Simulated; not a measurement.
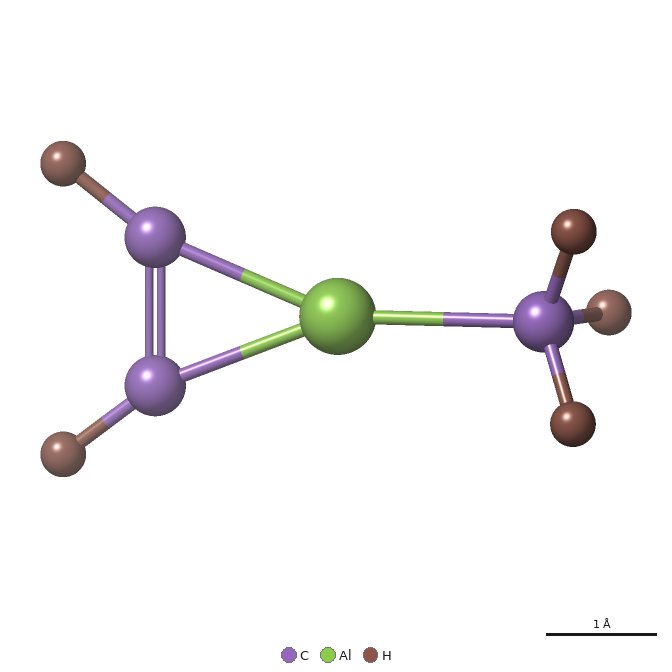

Starting geometry of the run.

Input file:

```yaml
crystal:
  periodic: [false, false, false]
  atoms:
    - {symbol: C, position_ang: [-0.608103, 1.421072, -1.105319]}
    - {symbol: Al, position_ang: [0.030724, -0.029569, 0.011079]}
    - {symbol: C, position_ang: [0.301144, -1.772517, 0.584518]}
    - {symbol: C, position_ang: [0.870338, -0.866046, 1.437645]}
    - {symbol: H, position_ang: [-0.669835, 1.118827, -2.152972]}
    - {symbol: H, position_ang: [-1.609751, 1.724997, -0.787988]}
    - {symbol: H, position_ang: [0.042406, 2.295302, -1.033407]}
    - {symbol: H, position_ang: [0.307780, -2.857758, 0.678347]}
    - {symbol: H, position_ang: [1.423898, -1.080409, 2.350996]}
basis:
  gaussian: {orbitals: "6-31G*"}
hamiltonian: {xc: {name: r2SCAN}, dispersion: d3bjatm}
md: {timestep: 1 fs, n_steps: 50, ensemble: nvt_langevin, temperature: 700, initial_velocities: maxwell_boltzmann, friction: 0.01, seed: 877}
```

Command:

```sh
dft run in.yaml --threads 2 --pin off --events-out ev --progress --plain --max-ram 4352MiB
```

Output (its end):

```
mean field -9783.79233107 eV, -359.5477364741 hartree, gradient 1.7e-5 eV, S^2 0.000000; 1 other end points of the search recorded, 0 dependent functions left out
the calculation of the forces begins
reference -9783.79234288 eV, -359.5477369082 hartree; 18, 18 occupied and 56, 56 virtual orbitals, 917 factors
md step    50: t =    50.00 fs  T =   481.3 K  F+E_penalty+E_count = -9783.83307203 eV  E_kin = 0.559915 eV  (29 SCF iters)
Total energy: -9783.83308384 eV, -359.5492341109 hartree
Atom 0 at    -0.797614     1.336603    -1.110790 Å, force     2.322073     0.093940    -0.175769 eV/Å
Atom 1 at    -0.019163    -0.157556    -0.044131 Å, force    -0.417985     0.391283     0.225734 eV/Å
Atom 2 at     0.116512    -1.785210     0.858586 Å, force     0.696373    -1.403562     0.435022 eV/Å
Atom 3 at     0.880154    -0.827027     1.479451 Å, force     0.655779     0.558571     1.636394 eV/Å
Atom 4 at    -1.215002     1.112917    -2.104654 Å, force    -0.023552     0.138244     0.385490 eV/Å
Atom 5 at    -1.433985     1.931846    -0.482686 Å, force    -0.931699     0.121910     0.315415 eV/Å
Atom 6 at     0.099296     2.035849    -1.223083 Å, force    -0.861219    -0.749357    -0.309080 eV/Å
Atom 7 at     0.120099    -2.863151     1.192295 Å, force    -0.413665     0.854654    -0.397082 eV/Å
Atom 8 at     1.478500    -0.909975     2.502201 Å, force    -1.026105    -0.005683    -2.116124 eV/Å
Dipole moment:    -0.049230     0.217822    -0.246341 e Å
```

The calculation finished and met its thresholds.

Timing: the run behind this (9 atoms in its input) took 1.8 min of wall time on 2 threads of Arm Neoverse V1. The host was shared with other jobs. The program was a development build.
